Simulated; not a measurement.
# Cl3H4PSn: the cost of one run

Method: RKS PBE-D4/def2-SVP.

## Step 1: Starting point

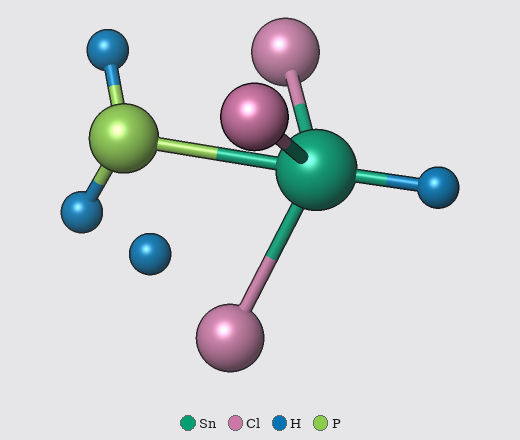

Start, viewed from a chosen angle; tin teal, chlorine pink, hydrogen blue, phosphorus green.

As a file:

```xyz
9

Sn    0.0000    0.0000    0.0000
Cl    0.0000    0.0000    2.7600
H     1.6408    0.0000   -0.5794
Cl   -1.1351    1.9666   -0.8025
Cl   -1.1351   -1.9666   -0.8025
P    -2.6192    0.0000    0.8703
H    -3.3856   -0.8853    0.0670
H    -2.6690   -0.4268    2.2237
H    -1.5447    0.0000    2.2004
```

## Step 2: Pulling towards end A

Springs on the bonds that form and break draw the guess towards this end; the thresholds are loose.

Contents of input.yaml:

```yaml
crystal:
  periodic: [false, false, false]
  atoms:
    - { symbol: Sn, position_ang: [0.0, 0.0, 0.0] }
    - { symbol: Cl, position_ang: [0.0, 0.0, 2.76] }
    - { symbol: H, position_ang: [1.6408, 0.0, -0.5794] }
    - { symbol: Cl, position_ang: [-1.1351, 1.9666, -0.8025] }
    - { symbol: Cl, position_ang: [-1.1351, -1.9666, -0.8025] }
    - { symbol: P, position_ang: [-2.6192, 0.0, 0.8703] }
    - { symbol: H, position_ang: [-3.3856, -0.8853, 0.067] }
    - { symbol: H, position_ang: [-2.669, -0.4268, 2.2237] }
    - { symbol: H, position_ang: [-1.5447, 0.0, 2.2004] }
basis:
  gaussian: { orbitals: def2-SVP }
hamiltonian:
  xc: pbe
  dispersion: d4
relax:
  f_tol: 0.15
  max_steps: 25
  restrain:
    - { distance: [0, 5], at: 3.66, k: 30.0 }
    - { distance: [8, 1], at: 2.57, k: 30.0 }
    - { distance: [0, 1], at: 2.41, k: 30.0 }
    - { distance: [8, 5], at: 1.42, k: 30.0 }
```

Command:

```sh
$ dft run input.yaml --threads 4 --pin off --max-ram 5120MiB --backend cpu --events-out ev --progress --plain --runs-dir out
```

What time and memory should one allow on 4 threads of Arm Neoverse V1, shared host?

About 16 s, with a peak of 0.19 GiB.
